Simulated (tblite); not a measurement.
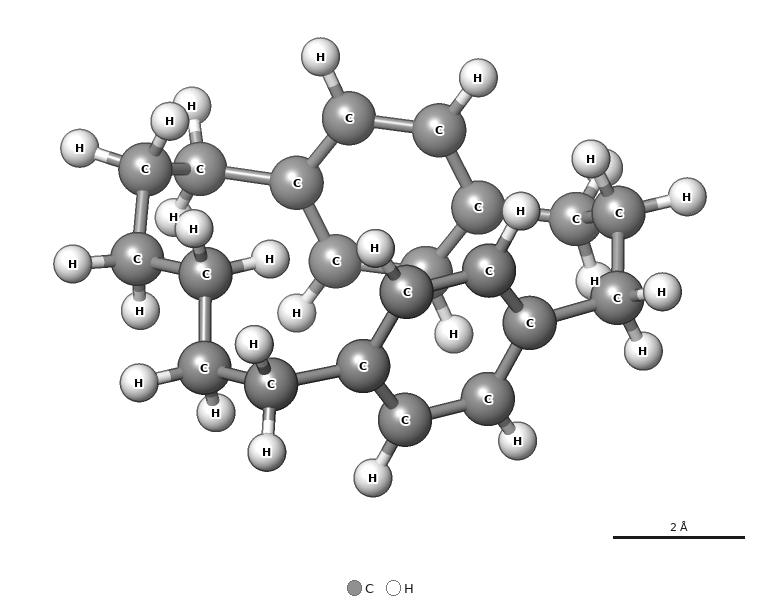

*The starting structure (ball-and-stick view, seen at a tilt).*

## C21H26: geometry relaxation (part 1 of 2)

- system: C21H26
- method: GFN2-xTB geometry optimisation, gas phase (tblite 0.8.0)

### Input
```
{"job": {"kind": "relax", "xc": "GFN2-xTB", "basis": "xTB"}, "charge": 0, "multiplicity": 1}
C      2.489400    -0.605600     0.801400
C      2.532600     0.789300     0.896700
C      2.401300     1.586000    -0.234500
C      2.250000     0.975700    -1.489800
C      2.197100    -0.421400    -1.581600
C      2.291000    -1.219800    -0.442600
C      2.114700    -2.713000    -0.530800
C      0.670700    -3.123900    -0.831700
C     -0.329100    -2.626900     0.215300
C     -1.761700    -3.073200    -0.100600
C     -2.799600    -2.431600     0.825000
C     -3.436900    -1.151900     0.268900
C     -2.533500     0.055200     0.199200
C     -2.083700     0.535300    -1.045700
C     -1.288000     1.685500    -1.117800
C     -0.907900     2.367500     0.048100
C     -1.340100     1.878300     1.281000
C     -2.141900     0.727900     1.355000
C     -0.118000     3.653200    -0.050900
C      1.234600     3.681200     0.682000
C      2.400500     3.093100    -0.117600
H      2.557200    -1.200500     1.707600
H      2.666200     1.245400     1.889700
H      2.145200     1.565600    -2.386700
H      2.050500    -0.873600    -2.559800
H      2.434000    -3.190000     0.409400
H      2.778200    -3.101600    -1.311000
H      0.619200    -4.220500    -0.885900
H      0.375600    -2.748900    -1.823100
H     -0.043500    -2.998100     1.209600
H     -0.290500    -1.534000     0.262900
H     -2.008100    -2.863900    -1.149700
H     -1.807700    -4.161700     0.019100
H     -3.608600    -3.156900     0.965100
H     -2.371500    -2.253700     1.819400
H     -4.291300    -0.880100     0.898200
H     -3.862200    -1.357800    -0.724800
H     -2.365300     0.030700    -1.965200
H     -0.966900     2.031900    -2.095200
H     -1.080200     2.397400     2.199900
H     -2.472200     0.378400     2.334400
H     -0.748900     4.434900     0.372200
H      0.036600     3.930500    -1.108100
H      1.479400     4.736100     0.852200
H      1.154200     3.220100     1.672400
H      2.433300     3.550600    -1.118400
H      3.345500     3.378600     0.368300
```

The first line tells a small driver script what to run in tblite; the rest is the geometry in Å.

Run on 1 CPU thread, shared host.

Run as:
```bash
OMP_NUM_THREADS=1 python <driver script> task.json out
```

### What the program printed
```
step      E/eV     max force
  0   -1584.83473    1.111
  1   -1584.89999    0.458
  2   -1584.93249    0.308
  3   -1584.96240    0.202
  4   -1584.96865    0.131
  5   -1584.97532    0.116
  6   -1584.97875    0.097
  7   -1584.98059    0.080
  8   -1584.98421    0.094
  9   -1584.98624    0.101
 10   -1584.98937    0.077
 11   -1584.99210    0.096
 12   -1584.99542    0.136
 13   -1584.99883    0.134
 14   -1585.00192    0.081
 15   -1585.00396    0.068
 16   -1585.00543    0.075
 17   -1585.00707    0.095
 18   -1585.00923    0.097
 19   -1585.01174    0.112
 20   -1585.01424    0.109
 21   -1585.01640    0.077
 22   -1585.01801    0.066
 23   -1585.01906    0.053
 24   -1585.01976    0.048
 25   -1585.02035    0.040
 26   -1585.02095    0.053
 27   -1585.02148    0.044
 28   -1585.02185    0.030
 29   -1585.02209    0.027
 30   -1585.02231    0.031
 31   -1585.02257    0.029
 32   -1585.02286    0.033
 33   -1585.02318    0.035
 34   -1585.02359    0.040
 35   -1585.02414    0.049
 36   -1585.02489    0.055
 37   -1585.02576    0.046
 38   -1585.02654    0.049
 39   -1585.02709    0.034
 40   -1585.02747    0.030
 41   -1585.02778    0.030
 42   -1585.02808    0.032
 43   -1585.02841    0.031
 44   -1585.02878    0.027
 45   -1585.02913    0.028
 46   -1585.02938    0.024
 47   -1585.02953    0.020
```

### Trajectory as extended XYZ (Å, eV, eV/Å), 10 of the 24 frames kept, from step=0 to step=47
```
47
Properties=species:S:1:pos:R:3:forces:R:3 step=0 energy=-1584.83473
C     2.4894   -0.6056    0.8014   -0.2340   0.5660  -0.4180
C     2.5326    0.7893    0.8967    0.0540  -0.4860   0.2670
C     2.4013    1.5860   -0.2345   -0.3030   0.0450  -0.5490
C     2.2500    0.9757   -1.4898   -0.0110  -0.7840   0.7870
C     2.1971   -0.4214   -1.5816   -0.0360   0.6190   0.1380
C     2.2910   -1.2198   -0.4426   -0.0850   0.2120   0.3850
C     2.1147   -2.7130   -0.5308    0.3540  -0.0960   0.1650
C     0.6707   -3.1239   -0.8317   -0.2000  -0.1450  -0.2090
C    -0.3291   -2.6269    0.2153    0.0180   0.1830  -0.0300
C    -1.7617   -3.0732   -0.1006    0.2510  -0.0990   0.0520
C    -2.7996   -2.4316    0.8250   -0.2160  -0.1600   0.0530
C    -3.4369   -1.1519    0.2689   -0.1950   0.2730  -0.0990
C    -2.5335    0.0552    0.1992    0.3780   0.0720  -0.5420
C    -2.0837    0.5353   -1.0457    0.2440   0.4820   0.6170
C    -1.2880    1.6855   -1.1178   -0.2620  -0.5620   0.5030
C    -0.9079    2.3675    0.0481    0.0010  -0.2410  -0.3980
C    -1.3401    1.8783    1.2810   -0.3580  -0.5570  -0.2160
C    -2.1419    0.7279    1.3550    0.3650   0.5300  -0.1260
C    -0.1180    3.6532   -0.0509   -0.0390  -0.1250  -0.1730
C     1.2346    3.6812    0.6820   -0.0380   0.2940  -0.0040
C     2.4005    3.0931   -0.1176    0.4300  -0.2110  -0.1150
H     2.5572   -1.2005    1.7076    0.0290   0.0590  -0.2380
H     2.6662    1.2454    1.8897   -0.0700  -0.1830  -0.6070
H     2.1452    1.5656   -2.3867    0.0370   0.0740   0.0510
H     2.0505   -0.8736   -2.5598    0.0560   0.0160   0.2470
H     2.4340   -3.1900    0.4094   -0.1310   0.2130  -0.1440
H     2.7782   -3.1016   -1.3110   -0.1280  -0.0130  -0.0680
H     0.6192   -4.2205   -0.8859    0.0320   0.1470   0.0490
H     0.3756   -2.7489   -1.8231    0.0730   0.0350   0.2530
H    -0.0435   -2.9981    1.2096   -0.0520  -0.0040  -0.2100
H    -0.2905   -1.5340    0.2629   -0.0040  -0.0500  -0.0800
H    -2.0081   -2.8639   -1.1497    0.0820   0.0910   0.2230
H    -1.8077   -4.1617    0.0191    0.0010   0.0560  -0.0190
H    -3.6086   -3.1569    0.9651   -0.0390   0.0770   0.0060
H    -2.3715   -2.2537    1.8194    0.0340   0.0830  -0.2450
H    -4.2913   -0.8801    0.8982    0.0500  -0.0820   0.1410
H    -3.8622   -1.3578   -0.7248    0.2660  -0.0040   0.1390
H    -2.3653    0.0307   -1.9652    0.0180   0.0530   0.2340
H    -0.9669    2.0319   -2.0952   -0.0120   0.0280   0.2320
H    -1.0802    2.3974    2.1999   -0.0130  -0.0920  -0.2180
H    -2.4722    0.3784    2.3344    0.0720   0.0710  -0.3420
H    -0.7489    4.4349    0.3722   -0.0470   0.1430   0.1530
H     0.0366    3.9305   -1.1081    0.0010  -0.2480   0.3090
H     1.4794    4.7361    0.8522   -0.0120  -0.0170   0.0210
H     1.1542    3.2201    1.6724   -0.0110  -0.1200  -0.2590
H     2.4333    3.5506   -1.1184   -0.1680  -0.1690   0.2060
H     3.3455    3.3786    0.3683   -0.1790   0.0250   0.0800
47
Properties=species:S:1:pos:R:3:forces:R:3 step=3 energy=-1584.96240
C     2.4745   -0.5908    0.7923   -0.0920  -0.1010  -0.0720
C     2.5309    0.7850    0.8891   -0.0990  -0.0160  -0.0440
C     2.3870    1.5841   -0.2374   -0.0460   0.1010  -0.0660
C     2.2441    0.9617   -1.4708   -0.0920  -0.0100   0.0340
C     2.1923   -0.4172   -1.5691   -0.0700   0.0360   0.0700
C     2.2824   -1.2149   -0.4346   -0.0820  -0.0890  -0.0180
C     2.1229   -2.7095   -0.5288   -0.0990  -0.0240  -0.0180
C     0.6697   -3.1250   -0.8332    0.0680   0.0660   0.0340
C    -0.3267   -2.6210    0.2109   -0.0020   0.0200   0.0030
C    -1.7538   -3.0745   -0.0946   -0.0770   0.0280   0.0070
C    -2.8073   -2.4334    0.8215    0.0230   0.0390  -0.0210
C    -3.4378   -1.1387    0.2681    0.0340  -0.1440   0.0670
C    -2.5184    0.0528    0.1911   -0.0510  -0.0870   0.0660
C    -2.0802    0.5419   -1.0307    0.0910  -0.0050   0.0640
C    -1.2859    1.6726   -1.1048    0.0510  -0.0420   0.0620
C    -0.9039    2.3576    0.0389    0.1080   0.0670   0.0950
C    -1.3444    1.8681    1.2673    0.0770   0.0170  -0.0620
C    -2.1339    0.7367    1.3422    0.0290  -0.0680  -0.0690
C    -0.1238    3.6463   -0.0500    0.0670   0.0530   0.0690
C     1.2359    3.6876    0.6751   -0.0040  -0.0470  -0.0170
C     2.4114    3.0825   -0.1196   -0.1550   0.1010   0.0820
H     2.5589   -1.1926    1.6859    0.0190  -0.0090   0.0100
H     2.6635    1.2373    1.8588    0.0340   0.0850   0.0610
H     2.1497    1.5600   -2.3678    0.0190   0.0000   0.0480
H     2.0552   -0.8706   -2.5402    0.0230  -0.0560   0.0070
H     2.4283   -3.1790    0.4082    0.0070   0.0610   0.0530
H     2.7716   -3.1023   -1.3171   -0.0400   0.0330  -0.0300
H     0.6206   -4.2161   -0.8829    0.0190  -0.0010   0.0240
H     0.3791   -2.7434   -1.8131    0.0170   0.0740  -0.0200
H    -0.0454   -2.9985    1.1969    0.0440  -0.0030   0.0070
H    -0.2905   -1.5323    0.2564    0.0080   0.0630  -0.0670
H    -2.0017   -2.8568   -1.1358    0.0420   0.0720   0.0010
H    -1.8061   -4.1608    0.0184    0.0370  -0.0060   0.0140
H    -3.6160   -3.1547    0.9659   -0.0490   0.0560  -0.0160
H    -2.3690   -2.2471    1.8043    0.0220   0.0670  -0.0400
H    -4.2883   -0.8830    0.9089    0.0720   0.0210   0.0460
H    -3.8463   -1.3579   -0.7214    0.0770   0.0470  -0.0430
H    -2.3617    0.0390   -1.9420   -0.0480  -0.0600  -0.0660
H    -0.9707    2.0298   -2.0724    0.0440   0.0390  -0.0660
H    -1.0825    2.3883    2.1795    0.0150   0.0020  -0.0480
H    -2.4668    0.3841    2.3093   -0.0120  -0.0030  -0.0290
H    -0.7494    4.4385    0.3802    0.0210  -0.0740   0.0370
H     0.0374    3.9145   -1.0961   -0.0190  -0.0960  -0.0470
H     1.4795    4.7397    0.8538   -0.0060  -0.0250  -0.0210
H     1.1532    3.2113    1.6543   -0.0010  -0.0900  -0.0910
H     2.4232    3.5403   -1.1106   -0.0220  -0.0700  -0.0670
H     3.3396    3.3801    0.3769   -0.0020  -0.0240   0.0760
47
Properties=species:S:1:pos:R:3:forces:R:3 step=5 energy=-1584.97532
C     2.4661   -0.5923    0.7885   -0.0390  -0.0010   0.0290
C     2.5246    0.7845    0.8845   -0.0770   0.0050   0.0870
C     2.3811    1.5881   -0.2380   -0.0550  -0.0040   0.0290
C     2.2372    0.9606   -1.4667   -0.0650   0.0060   0.0140
C     2.1866   -0.4172   -1.5641   -0.0710   0.0130  -0.0370
C     2.2753   -1.2188   -0.4347   -0.0600   0.0180  -0.0080
C     2.1201   -2.7099   -0.5292    0.0030  -0.0440   0.0210
C     0.6719   -3.1223   -0.8321   -0.0830  -0.0160  -0.0260
C    -0.3265   -2.6183    0.2102   -0.0150   0.0270   0.0220
C    -1.7552   -3.0734   -0.0930    0.0300   0.0030  -0.0250
C    -2.8079   -2.4326    0.8201    0.0150  -0.0470   0.0380
C    -3.4361   -1.1425    0.2706   -0.0090  -0.0130  -0.0250
C    -2.5176    0.0471    0.1933    0.0360  -0.0060  -0.0560
C    -2.0758    0.5400   -1.0266    0.0600  -0.0420  -0.0180
C    -1.2805    1.6699   -1.1006    0.0450  -0.0170  -0.0180
C    -0.8968    2.3587    0.0412    0.0430  -0.0320  -0.0320
C    -1.3410    1.8666    1.2621    0.0350  -0.0430   0.0500
C    -2.1306    0.7346    1.3367    0.0420  -0.0240   0.0540
C    -0.1216    3.6471   -0.0469    0.0310   0.0110  -0.0480
C     1.2357    3.6873    0.6731   -0.0220   0.0340   0.0420
C     2.4067    3.0854   -0.1168    0.0230   0.0220  -0.0380
H     2.5603   -1.1914    1.6815    0.0040  -0.0300   0.0570
H     2.6647    1.2398    1.8545    0.0160   0.0250   0.0130
H     2.1517    1.5584   -2.3607   -0.0110   0.0430  -0.0760
H     2.0578   -0.8725   -2.5346    0.0060  -0.0430  -0.0380
H     2.4274   -3.1731    0.4109    0.0090   0.0290   0.0190
H     2.7676   -3.1005   -1.3200   -0.0300   0.0210  -0.0020
H     0.6220   -4.2146   -0.8809    0.0050   0.0300   0.0070
H     0.3810   -2.7378   -1.8118    0.0230   0.0430  -0.0080
H    -0.0433   -2.9985    1.1945    0.0380   0.0290   0.0250
H    -0.2900   -1.5284    0.2511    0.0020   0.0210  -0.0380
H    -1.9980   -2.8509   -1.1330    0.0110   0.0480  -0.0460
H    -1.8036   -4.1607    0.0190    0.0220   0.0230   0.0030
H    -3.6203   -3.1508    0.9653   -0.0060   0.0430  -0.0010
H    -2.3670   -2.2416    1.7990    0.0250   0.0430   0.0290
H    -4.2835   -0.8826    0.9141    0.0500   0.0010   0.0140
H    -3.8384   -1.3553   -0.7229    0.0240   0.0300  -0.0190
H    -2.3630    0.0385   -1.9388   -0.0140  -0.0270  -0.0440
H    -0.9695    2.0308   -2.0695    0.0370   0.0070  -0.0440
H    -1.0821    2.3863    2.1723    0.0260   0.0330   0.0530
H    -2.4661    0.3854    2.3020   -0.0180  -0.0100   0.0520
H    -0.7485    4.4354    0.3843    0.0020  -0.0250   0.0290
H     0.0365    3.9054   -1.0960   -0.0180  -0.0340  -0.0400
H     1.4792    4.7390    0.8531   -0.0060  -0.0200   0.0090
H     1.1528    3.2036    1.6457   -0.0040  -0.0870   0.0170
H     2.4197    3.5342   -1.1123    0.0010  -0.0190  -0.0390
H     3.3373    3.3789    0.3830   -0.0620  -0.0260   0.0160
47
Properties=species:S:1:pos:R:3:forces:R:3 step=8 energy=-1584.98421
C     2.4604   -0.5919    0.7917   -0.0510  -0.0310  -0.0030
C     2.5163    0.7848    0.8894   -0.0530  -0.0040  -0.0240
C     2.3738    1.5868   -0.2352   -0.0450   0.0180  -0.0420
C     2.2295    0.9620   -1.4665   -0.0560  -0.0070  -0.0240
C     2.1787   -0.4167   -1.5658   -0.0460   0.0120   0.0220
C     2.2685   -1.2167   -0.4340   -0.0440  -0.0140   0.0070
C     2.1183   -2.7105   -0.5279   -0.0460   0.0400  -0.0030
C     0.6674   -3.1220   -0.8328    0.0650   0.0390   0.0190
C    -0.3270   -2.6157    0.2112    0.0110   0.0100  -0.0110
C    -1.7532   -3.0721   -0.0944   -0.0390   0.0270   0.0100
C    -2.8062   -2.4341    0.8218    0.0130   0.0580  -0.0180
C    -3.4341   -1.1419    0.2689    0.0500  -0.0290   0.0200
C    -2.5120    0.0462    0.1910    0.0160  -0.0280   0.0520
C    -2.0696    0.5360   -1.0292    0.0440  -0.0140   0.0020
C    -1.2750    1.6669   -1.1029    0.0400  -0.0280   0.0050
C    -0.8925    2.3539    0.0401    0.0380   0.0010   0.0460
C    -1.3360    1.8632    1.2648    0.0510  -0.0020  -0.0060
C    -2.1263    0.7316    1.3391    0.0310  -0.0270  -0.0120
C    -0.1209    3.6461   -0.0496    0.0090  -0.0180   0.0300
C     1.2350    3.6877    0.6746   -0.0020  -0.0490  -0.0240
C     2.4064    3.0850   -0.1194   -0.0880   0.0090   0.0340
H     2.5605   -1.1931    1.6843   -0.0080  -0.0070   0.0140
H     2.6660    1.2421    1.8553    0.0040   0.0360   0.0620
H     2.1509    1.5609   -2.3642   -0.0120  -0.0020   0.0230
H     2.0585   -0.8761   -2.5367   -0.0050  -0.0110  -0.0020
H     2.4280   -3.1700    0.4132   -0.0020   0.0130   0.0050
H     2.7643   -3.0989   -1.3209   -0.0230   0.0180   0.0110
H     0.6215   -4.2128   -0.8806   -0.0250  -0.0080  -0.0100
H     0.3830   -2.7330   -1.8124   -0.0020   0.0230  -0.0050
H    -0.0398   -2.9946    1.1955    0.0160   0.0400   0.0060
H    -0.2899   -1.5259    0.2469    0.0000   0.0260  -0.0200
H    -1.9960   -2.8457   -1.1352    0.0200   0.0230   0.0120
H    -1.8010   -4.1587    0.0186    0.0210   0.0030  -0.0180
H    -3.6220   -3.1477    0.9660    0.0100   0.0170   0.0110
H    -2.3645   -2.2372    1.8006    0.0040   0.0110  -0.0120
H    -4.2785   -0.8825    0.9162    0.0390   0.0140  -0.0070
H    -3.8354   -1.3529   -0.7250    0.0110   0.0160  -0.0090
H    -2.3634    0.0369   -1.9407    0.0020  -0.0280  -0.0410
H    -0.9660    2.0308   -2.0714    0.0380   0.0030  -0.0390
H    -1.0797    2.3881    2.1751    0.0160  -0.0070  -0.0110
H    -2.4673    0.3847    2.3049    0.0000  -0.0080  -0.0010
H    -0.7481    4.4326    0.3869    0.0040  -0.0450  -0.0150
H     0.0350    3.9015   -1.0997   -0.0110  -0.0120  -0.0140
H     1.4788    4.7388    0.8556   -0.0090  -0.0240   0.0290
H     1.1522    3.1949    1.6450   -0.0010  -0.0230  -0.0430
H     2.4193    3.5319   -1.1158    0.0080  -0.0190  -0.0140
H     3.3323    3.3769    0.3855    0.0090  -0.0150   0.0090
```

Timing: the GFN2-xTB geometry optimisation behind this (47 atoms in its input) took 1.3 s on one thread of Intel Xeon 6975P-C, with a peak memory of 0.19 GiB. The machine was shared, so the time is rough.
